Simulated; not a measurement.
# H on the O site in MgO: how the atoms around it move

H on the O site in MgO, a crystal with space group Fm3̄m: charge state +1, in a supercell of 54 atoms. The atoms were relaxed with PBEsol.

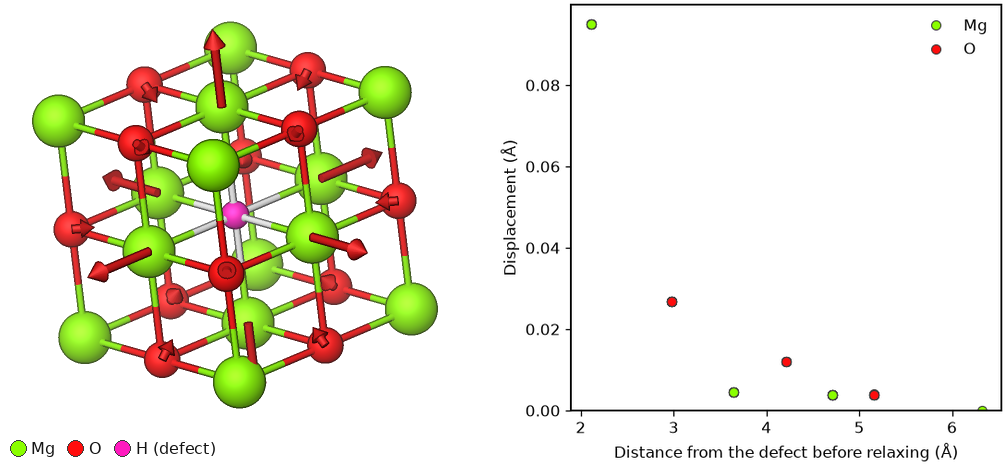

Left: the surroundings of the defect before relaxing, with arrows 16 times as long as the displacements. Right: how far each other atom moves.

The nearest neighbours of the H atom are six Mg. Their distance from it grows from 2.11 to 2.20 Å on average. The largest displacement of another atom is 0.10 Å; beyond 4.5 Å, half the shortest distance between a defect and its periodic image, no atom moves by more than 0.01 Å.

Cost of the run (relaxation of atoms, PBEsol, Mg27HO26, 54 atoms, charge +1, k-mesh 1×1×1, cutoff 420 eV): 8.4 s of wall time on 4 threads of Intel Xeon Platinum 8488C (Sapphire Rapids), shared host.
